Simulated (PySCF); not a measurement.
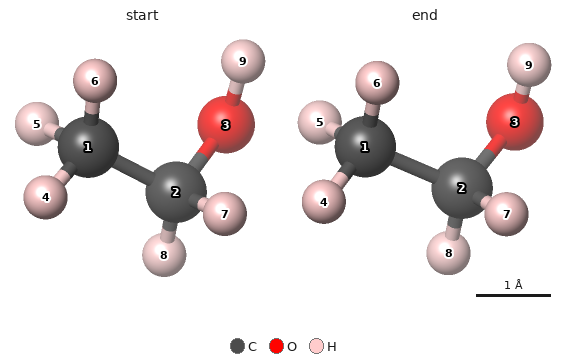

The structure of C$_{2}$H$_{6}$O before (left) and after (right) a relaxation, at one scale.

Style: ball-and-stick. Shown at a tilt.

The start comes from MMFF94s. Its atoms were then displaced at random by about 0.03 Å.

These are results of PBE0-D3(BJ)/def2-SVP geometry optimisation, gas phase in PySCF 2.14.0, density-fitted response routines, not measurements. 

> Describe what moved and what it gained.

Over 8 geometry steps the energy falls by 15.4 kcal/mol. The largest moves after the best rigid fit, 0.10 Å, are those of H4 and H9. By element the largest moves are H 0.10 Å, O 0.10 Å, C 0.09 Å. Among the contacts that change: O3–H9 1.060 → 0.963 Å, C1–C2 1.436 → 1.517 Å, C1–H4 1.029 → 1.101 Å, C1–H5 1.170 → 1.101 Å. Among the angles between lasting bonds that change: C2–C1–H6 118.5° → 111.1°, H4–C1–H5 102.0° → 108.5°, C1–C2–H8 115.2° → 109.8°. The run took 16 s on 1 thread of Intel(R) Xeon(R) Platinum 8259CL CPU @ 2.50GHz, on a shared host.
